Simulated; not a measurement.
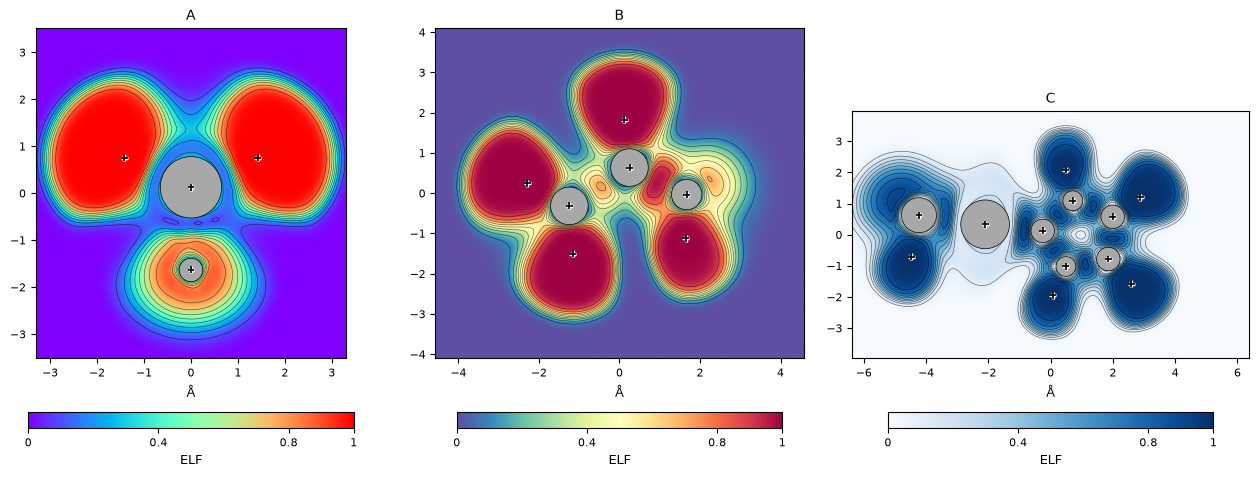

The ELF of 3 systems, each on a plane through atoms (crosses mark nuclei in the plane; grey discs cover the cores).

These are results of RKS PBE0-D4/def2-TZVP, not measurements.

System 1: FGaH$_{2}$ (GaH2F), the molecular plane. Geometry: PBE0-D4/def2-TZVP.

```xyz
4

Ga    0.0647    0.1076   -0.0003
H     1.6079   -0.0868    0.0146
H    -0.8311    1.3792   -0.0190
F    -0.8415   -1.3999    0.0047
```

System 2: C$_{3}$H$_{5}$CuN$_{2}$S (Cu(IH)(SH)), the molecular plane. Geometry: r2SCAN-D4/def2-SVP; not at a stationary point (largest force 1.3 eV/Å).

```xyz
12

Cu   -0.2187    0.1744   -2.1124
C    -0.0469    0.1020   -0.2589
N    -0.2552    1.0965    0.6531
C    -0.0345    0.6900    1.9562
C     0.3278   -0.6224    1.8831
N     0.3117   -0.9466    0.5386
H    -0.5400    2.0285    0.3755
H    -0.1515    1.3499    2.8118
H     0.5898   -1.3335    2.6620
H     0.5377   -1.8582    0.1587
S    -0.4324    0.3087   -4.2414
H    -0.0877   -0.9893   -4.4262
```

System 3: CH$_{8}$B$_{2}$, the plane of atoms H6, B5 and H7. Geometry: r2SCAN-D4/def2-TZVP.

```xyz
11

B    -0.3676    0.4477    0.0178
C    -0.9619   -0.8365    0.6986
H    -0.9863    1.4686   -0.0399
H     0.8455    0.7556    0.4948
B     1.2478    0.4715   -0.7065
H     1.6502    1.4720   -1.2105
H     1.8980   -0.5274   -0.6699
H     0.0859    0.1987   -1.2174
H    -1.8962   -1.1275    0.2076
H    -1.2263   -0.6261    1.7399
H    -0.2891   -1.6967    0.6855
```

> Which map belongs to which system?

Panel A is system 1, FGaH$_{2}$: the plane holds Ga, H and F. Ga–F (1.76 Å): the ELF peaks at about 0.80 in the valence shell of F, 0.5 Å from its nucleus, and is about 0.20 at the midpoint. Panel B is system 3, CH$_{8}$B$_{2}$: the plane holds B, C and H. C–B (1.57 Å): the ELF peaks at about 0.95 between the atoms; a covalent bond. Panel C is system 2, C$_{3}$H$_{5}$CuN$_{2}$S: the plane holds Cu, C, N, H and S. C–C (1.36 Å): the ELF peaks at about 0.95 between the atoms; localised, covalent bonding.

Time and hardware: 3 timed runs behind this (PBE0-D4/def2-TZVP single point; inputs of 4 to 12 atoms) needed 0.6 to 9.5 s of wall time each, on 4 threads of Arm Neoverse V1 or Arm Neoverse V2. Launch command of the longest: `dft run in.yaml --threads 4 --pin off --events-out ev --progress --plain --max-ram 4787MiB`. The hosts were shared, and the program was a development build.
